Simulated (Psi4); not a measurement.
## Single-point calculation of BSiNH$_{6}$

The run: single-point calculation of BSiNH$_{6}$, SMILES BN[SiH3]. Method and program: MP2/def2-QZVPP, RHF (Psi4 1.11).

The geometry was optimised with PBE0/def2-TZVP.

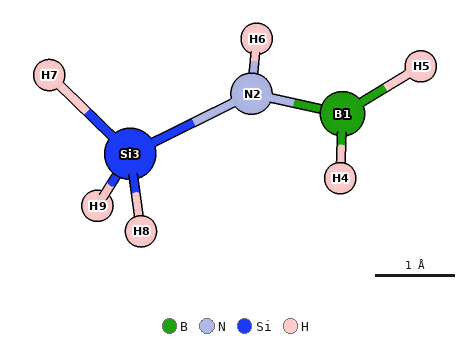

**Figure 1.** The input geometry (ball-and-stick view, seen at a tilt; atoms are numbered from 1 in the order of the input). Bond lengths as drawn: B–H 1.20 Å, B–N 1.40 Å, H–N 1.01 Å, H–Si 1.48 to 1.49 Å and N–Si 1.75 Å.

### Input (bh6nsi.in)
```
memory 3300 MB

molecule m {
  0 1
  B     -0.804154     0.772663    -1.051138
  N      0.088695     0.603680     0.012101
  Si     0.506250    -0.899844     0.794140
  H     -1.360087    -0.188370    -1.500631
  H     -0.996677     1.869503    -1.492700
  H      0.537343     1.439185     0.362498
  H      1.964205    -1.162968     0.668503
  H     -0.269779    -1.974971     0.137038
  H      0.181178    -0.835762     2.243546
  symmetry c1
}

set {
  basis           def2-QZVPP
  scf_type        df
  num_frozen_docc 7
}

e, wfn = energy("mp2", return_wfn=True)
```

Run as:
```bash
psi4 bh6nsi.in bh6nsi.out -n 2
```

### What the program printed
```
Psi4 1.11 release

   => Loading Basis Set <=

    Name: DEF2-QZVPP
    Role: ORBITAL
    Keyword: BASIS

         ---------------------------------------------------------
                                   SCF
                              RHF Reference
                        2 Threads,   3147 MiB Core
         ---------------------------------------------------------

  ==> Geometry <==

    Molecular point group: c1
    Full point group: C1

    Geometry (in Angstrom), charge = 0, multiplicity = 1:

       Center              X                  Y                   Z               Mass
    ------------   -----------------  -----------------  -----------------  -----------------
         B           -0.916098215906     0.926383310339    -1.241466384860    11.009305360000
         N           -0.023249215906     0.757400310339    -0.178227384860    14.003074004430
         SI           0.394305784094    -0.746123689661     0.603811615140    27.976926534650
         H           -1.472031215906    -0.034649689661    -1.690959384860     1.007825032230
         H           -1.108621215906     2.023223310339    -1.683028384860     1.007825032230
         H            0.425398784094     1.592905310339     0.172169615140     1.007825032230
         H            1.852260784094    -1.009247689661     0.478174615140     1.007825032230
         H           -0.381723215906    -1.821250689661    -0.053290384860     1.007825032230
         H            0.069233784094    -0.682041689661     2.053217615140     1.007825032230

  Running in c1 symmetry.

  Rotational constants: A =      1.14307  B =      0.18442  C =      0.16800 [cm^-1]
  Rotational constants: A =  34268.47057  B =   5528.79755  C =   5036.46211 [MHz]
  Nuclear repulsion =  100.289099207131756

  Charge       = 0
  Multiplicity = 1
  Electrons    = 32
  Nalpha       = 16
  Nbeta        = 16

  ==> Algorithm <==

  SCF Algorithm Type is DF.
  DIIS enabled.
  MOM disabled.
  Fractional occupation disabled.
  Guess Type is SAD.
  Energy threshold   = 1.00e-08
  Density threshold  = 1.00e-08
  Integral threshold = 1.00e-12

  ==> Primary Basis <==

  Basis Set: DEF2-QZVPP
    Blend: DEF2-QZVPP
    Number of shells: 116
    Number of basis functions: 364
    Number of Cartesian functions: 440
    Spherical Harmonics?: true
    Max angular momentum: 4

   => Loading Basis Set <=

    Name: (DEF2-QZVPP AUX)
    Role: JKFIT
    Keyword: DF_BASIS_SCF

  ==> Integral Setup <==

  DFHelper Memory: AOs need 0.392 GiB; user supplied 2.305 GiB.
  SCF_SUBTYPE=INCORE selected. In-core MEM_DF algorithm will be used.
  Using in-core AOs.

  ==> MemDFJK: Density-Fitted J/K Matrices <==

    J tasked:                   Yes
    K tasked:                   Yes
    wK tasked:                   No
    Memory [MiB]:              2360
    Algorithm:                 Core
    Schwarz Cutoff:           1E-12
    Mask sparsity (%):       5.4945
    Fitting Condition:        1E-10

   => Auxiliary Basis Set <=

  Basis Set: (DEF2-QZVPP AUX)
    Blend: DEF2-UNIVERSAL-JKFIT
    Number of shells: 124
    Number of basis functions: 388
    Number of Cartesian functions: 457
    Spherical Harmonics?: true
    Max angular momentum: 4

  Minimum eigenvalue in the overlap matrix is 7.4019116401E-05.
  Reciprocal condition number of the overlap matrix is 8.1867440785E-06.
    Using symmetric orthogonalization.

  ==> Pre-Iterations <==

  SCF Guess: Superposition of Atomic Densities via on-the-fly atomic UHF (no occupation information).

   -------------------------
    Irrep   Nso     Nmo
   -------------------------
     A        364     364
   -------------------------
    Total     364     364
   -------------------------

  ==> Iterations <==

                           Total Energy        Delta E     RMS |[F,P]|

   @DF-RHF iter SAD:  -370.76672867270065   -3.70767e+02   0.00000e+00
   @DF-RHF iter   1:  -371.55240608636274   -7.85677e-01   1.34002e-03 ADIIS/DIIS
   @DF-RHF iter   2:  -371.63629282915088   -8.38867e-02   7.57299e-04 ADIIS/DIIS
   @DF-RHF iter   3:  -371.66825453814562   -3.19617e-02   1.22058e-04 ADIIS/DIIS
   @DF-RHF iter   4:  -371.66983232020624   -1.57778e-03   2.83225e-05 DIIS
   @DF-RHF iter   5:  -371.66993714265720   -1.04822e-04   5.17978e-06 DIIS
   @DF-RHF iter   6:  -371.66994240441682   -5.26176e-06   1.20931e-06 DIIS
   @DF-RHF iter   7:  -371.66994268239449   -2.77978e-07   3.91538e-07 DIIS
   @DF-RHF iter   8:  -371.66994270783897   -2.54445e-08   9.77796e-08 DIIS
   @DF-RHF iter   9:  -371.66994271008377   -2.24480e-09   2.61397e-08 DIIS
   @DF-RHF iter  10:  -371.66994271023259   -1.48816e-10   6.54657e-09 DIIS
  Energy and wave function converged.

  ==> Post-Iterations <==

    Orbital Energies [Eh]
    ---------------------

    Doubly Occupied:

       1A    -68.787362     2A    -15.549738     3A     -7.592696
       4A     -6.132577     5A     -4.239454     6A     -4.239142
       7A     -4.239068     8A     -1.155760     9A     -0.741033
      10A     -0.712888    11A     -0.603986    12A     -0.540629
      13A     -0.511487    14A     -0.486719    15A     -0.457892
      16A     -0.426715

    Virtual:

      17A      0.088275    18A      0.091026    19A      0.102837
      20A      0.119484    21A      0.124414    22A      0.131384
      23A      0.142916    24A      0.181657    25A      0.194125
      26A      0.194809    27A      0.209959    28A      0.219748
      29A      0.230366    30A      0.264474    31A      0.278974
      32A      0.311573    33A      0.311853    34A      0.319001
      35A      0.326753    36A      0.368283    37A      0.379919
      38A      0.400683    39A      0.416051    40A      0.443189
      41A      0.460064    42A      0.464726    43A      0.474155
      44A      0.489326    45A      0.497655    46A      0.530983
      47A      0.564072    48A      0.581196    49A      0.597089
      50A      0.605533    51A      0.611960    52A      0.651378
      53A      0.667064    54A      0.673932    55A      0.685000
      56A      0.718546    57A      0.739051    58A      0.755540
      59A      0.767014    60A      0.781355    61A      0.788757
      62A      0.796318    63A      0.838665    64A      0.848277
      65A      0.879320    66A      0.893074    67A      0.896454
      68A      0.924686    69A      0.949323    70A      0.974992
      71A      0.979824    72A      1.012665    73A      1.019714
      74A      1.041372    75A      1.068618    76A      1.076055
      77A      1.102349    78A      1.123492    79A      1.126981
      80A      1.150997    81A      1.152756    82A      1.184190
      83A      1.187959    84A      1.200644    85A      1.239646
      86A      1.255705    87A      1.264324    88A      1.278022
      89A      1.302836    90A      1.310289    91A      1.367012
      92A      1.388567    93A      1.409451    94A      1.421356
      95A      1.464085    96A      1.475645    97A      1.476639
      98A      1.483505    99A      1.499355   100A      1.521708
     101A      1.528517   102A      1.547445   103A      1.557286
     104A      1.610437   105A      1.617156   106A      1.641514
     107A      1.659510   108A      1.699871   109A      1.716115
     110A      1.827363   111A      1.837051   112A      1.852308
     113A      1.926475   114A      1.942959   115A      1.999151
     116A      2.001589   117A      2.074536   118A      2.113740
     119A      2.117606   120A      2.138682   121A      2.186805
     122A      2.201276   123A      2.219442   124A      2.225224
     125A      2.260279   126A      2.281682   127A      2.296075
     128A      2.326408   129A      2.345375   130A      2.375579
     131A      2.381125   132A      2.412007   133A      2.435307
     134A      2.474371   135A      2.489661   136A      2.504879
     137A      2.509160   138A      2.553846   139A      2.560499
     140A      2.573345   141A      2.610999   142A      2.621624
     143A      2.632342   144A      2.647982   145A      2.666082
     146A      2.703892   147A      2.708582   148A      2.713722
     149A      2.741362   150A      2.758467   151A      2.802287
     152A      2.817650   153A      2.827038   154A      2.863014
     155A      2.866123   156A      2.885179   157A      2.925923
     158A      2.938874   159A      2.974847   160A      2.988941
     161A      3.004248   162A      3.021806   163A      3.030657
     164A      3.037672   165A      3.052553   166A      3.073113
     167A      3.135591   168A      3.144100   169A      3.179941
     170A      3.191750   171A      3.224576   172A      3.242159
     173A      3.246693   174A      3.296245   175A      3.297793
     176A      3.316346   177A      3.391766   178A      3.407507
     179A      3.417838   180A      3.430205   181A      3.468320
     182A      3.501372   183A      3.537158   184A      3.547468
     185A      3.594184   186A      3.594268   187A      3.649048
     188A      3.660037   189A      3.683708   190A      3.687904
     191A      3.695716   192A      3.733859   193A      3.768460
     194A      3.823775   195A      3.843333   196A      3.900565
     197A      3.935346   198A      3.936546   199A      3.953636
     200A      4.009061   201A      4.028140   202A      4.031252
     203A      4.120372   204A      4.141460   205A      4.165711
     206A      4.232111   207A      4.236908   208A      4.302769
     209A      4.370672   210A      4.437007   211A      4.448302
     212A      4.502944   213A      4.667524   214A      4.675525
     215A      4.737870   216A      4.766133   217A      4.783391
     218A      4.896412   219A      4.962022   220A      4.987644
     221A      5.112802   222A      5.125559   223A      5.239113
     224A      5.376845   225A      5.494620   226A      5.609144
     227A      5.646988   228A      5.681158   229A      5.786817
     230A      5.796686   231A      5.830449   232A      5.862142
     233A      5.955878   234A      6.089304   235A      6.107678
     236A      6.163818   237A      6.174166   238A      6.196110
     239A      6.216322   240A      6.254252   241A      6.282700
     242A      6.304873   243A      6.329192   244A      6.383152
     245A      6.431433   246A      6.450024   247A      6.481570
     248A      6.497841   249A      6.498979   250A      6.512596
     251A      6.521244   252A      6.591077   253A      6.632132
     254A      6.652002   255A      6.746076   256A      6.826158
     257A      6.833893   258A      6.904839   259A      6.906947
     260A      6.937167   261A      6.974716   262A      7.045995
     263A      7.105813   264A      7.159812   265A      7.176431
     266A      7.202180   267A      7.235498   268A      7.292112
     269A      7.354425   270A      7.359971   271A      7.405790
     272A      7.408558   273A      7.445513   274A      7.470569
     275A      7.548629   276A      7.567761   277A      7.591014
     278A      7.630630   279A      7.672329   280A      7.750687
     281A      7.756765   282A      7.770847   283A      7.847580
     284A      7.948730   285A      8.062647   286A      8.075065
     287A      8.111815   288A      8.155745   289A      8.208135
     290A      8.227550   291A      8.246080   292A      8.285257
     293A      8.311469   294A      8.331411   295A      8.342641
     296A      8.345365   297A      8.397561   298A      8.401807
     299A      8.468995   300A      8.484718   301A      8.493316
     302A      8.520718   303A      8.536292   304A      8.548367
     305A      8.555109   306A      8.567005   307A      8.621912
     308A      8.723489   309A      8.732100   310A      8.776294
     311A      8.851122   312A      8.888230   313A      8.969301
     314A      8.970092   315A      9.003449   316A      9.017492
     317A      9.058917   318A      9.083938   319A      9.116110
     320A      9.148123   321A      9.190372   322A      9.191601
     323A      9.200050   324A      9.247991   325A      9.260803
     326A      9.300801   327A      9.304537   328A      9.332378
     329A      9.347027   330A      9.370796   331A      9.411482
     332A      9.640407   333A      9.685564   334A      9.719760
     335A      9.757750   336A      9.776623   337A      9.821811
     338A      9.825657   339A      9.928122   340A      9.956438
     341A      9.995843   342A     10.115748   343A     10.120330
     344A     10.342814   345A     10.506486   346A     10.554767
     347A     10.694428   348A     10.794944   349A     11.328917
     350A     11.579788   351A     12.117039   352A     12.212903
     353A     12.346621   354A     13.248290   355A     13.384355
     356A     13.591548   357A     15.408712   358A     17.769122
     359A     20.795208   360A     39.086562   361A     59.779357
     362A    104.812127   363A    200.221222   364A    320.498259

    Final Occupation by Irrep:
              A
    DOCC [    16 ]
    NA   [    16 ]
    NB   [    16 ]

  @DF-RHF Final Energy:  -371.66994271023259

   => Energetics <=

    Nuclear Repulsion Energy =            100.2890992071317555
    One-Electron Energy =                -711.0837950207800304
    Two-Electron Energy =                 239.1247531034157419
    Total Energy =                       -371.6699427102325899

Computation Completed

Properties will be evaluated at   0.000000,   0.000000,   0.000000 [a0]

Properties computed using the SCF density matrix

 Multipole Moments:

 ------------------------------------------------------------------------------------
     Multipole            Electronic (a.u.)      Nuclear  (a.u.)        Total (a.u.)
 ------------------------------------------------------------------------------------

 L = 1.  Multiply by 2.5417464519 to convert [e a0] to [Debye]
 Dipole X            :         -0.0056565            0.3053100            0.2996535
 Dipole Y            :          0.9953013           -0.8372886            0.1580127
 Dipole Z            :         -0.2045380            0.5191506            0.3146127
 Magnitude           :                                                    0.4623217

 ------------------------------------------------------------------------------------

	total time  =         10 seconds =       0.17 minutes

  //>>>>>>>>>>>>>>>>>>>>>>>>>>>>>>>>>>>//
  //               DFMP2               //
  //<<<<<<<<<<<<<<<<<<<<<<<<<<<<<<<<<<<//

   => Loading Basis Set <=

    Name: (DEF2-QZVPP AUX)
    Role: RIFIT
    Keyword: DF_BASIS_MP2

	 --------------------------------------------------------
	                          DF-MP2
	      2nd-Order Density-Fitted Moller-Plesset Theory
	              RMP2 Wavefunction,   2 Threads

	 --------------------------------------------------------

   => Auxiliary Basis Set <=

  Basis Set: (DEF2-QZVPP AUX)
    Blend: DEF2-QZVPP-RI
    Number of shells: 203
    Number of basis functions: 785
    Number of Cartesian functions: 1030
    Spherical Harmonics?: true
    Max angular momentum: 5

	 --------------------------------------------------------
	                 NBF =   364, NAUX =   785
	 --------------------------------------------------------
	   CLASS    FOCC     OCC    AOCC    AVIR     VIR    FVIR
	   PAIRS       7      16       9     348     348       0
	 --------------------------------------------------------

	-----------------------------------------------------------
	 ==================> DF-MP2 Energies <====================
	-----------------------------------------------------------
	 Reference Energy          =    -371.6699427102325899 [Eh]
	 Singles Energy            =      -0.0000000000000000 [Eh]
	 Same-Spin Energy          =      -0.0896200730537397 [Eh]
	 Opposite-Spin Energy      =      -0.3866275220044694 [Eh]
	 Correlation Energy        =      -0.4762475950582090 [Eh]
	 Total Energy              =    -372.1461903052908156 [Eh]
	-----------------------------------------------------------
	 ================> DF-SCS-MP2 Energies <==================
	-----------------------------------------------------------
	 SCS Same-Spin Scale       =       0.3333333333333333 [-]
	 SCS Opposite-Spin Scale   =       1.2000000000000000 [-]
	 SCS Same-Spin Energy      =      -0.0298733576845799 [Eh]
	 SCS Opposite-Spin Energy  =      -0.4639530264053632 [Eh]
	 SCS Correlation Energy    =      -0.4938263840899431 [Eh]
	 SCS Total Energy          =    -372.1637690943225607 [Eh]
	-----------------------------------------------------------

	total time  =          5 seconds =       0.08 minutes

    Psi4 run time: 0:00:15.35
```

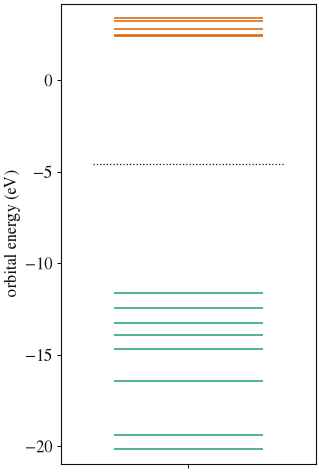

**Figure 2.** Orbital energies near the frontier (SCF reference); the dotted line parts filled from empty levels, and levels within 0.02 eV of each other stand side by side. Highest filled −11.61 eV, lowest empty 2.40 eV, 14.01 eV apart.

### Results in brief

| quantity | value |
| --- | --- |
| outcome | converged |
| total energy | −372.146190 hartree |
| SCF energy | −371.669943 hartree |
| MP2 energy | −372.146190 hartree |
| correlation energy | −0.476248 hartree |
| basis functions | 364 |
| HOMO of the SCF reference | −11.61 eV |
| LUMO of the SCF reference | 2.40 eV |
| hardware | 2 threads of Intel Xeon @ 2.50GHz (Skylake/Cascade Lake), 189 GiB of memory available, shared host |
| wall time | 18 s (CPU time 29 s) |
| peak memory | 1.1 GiB |
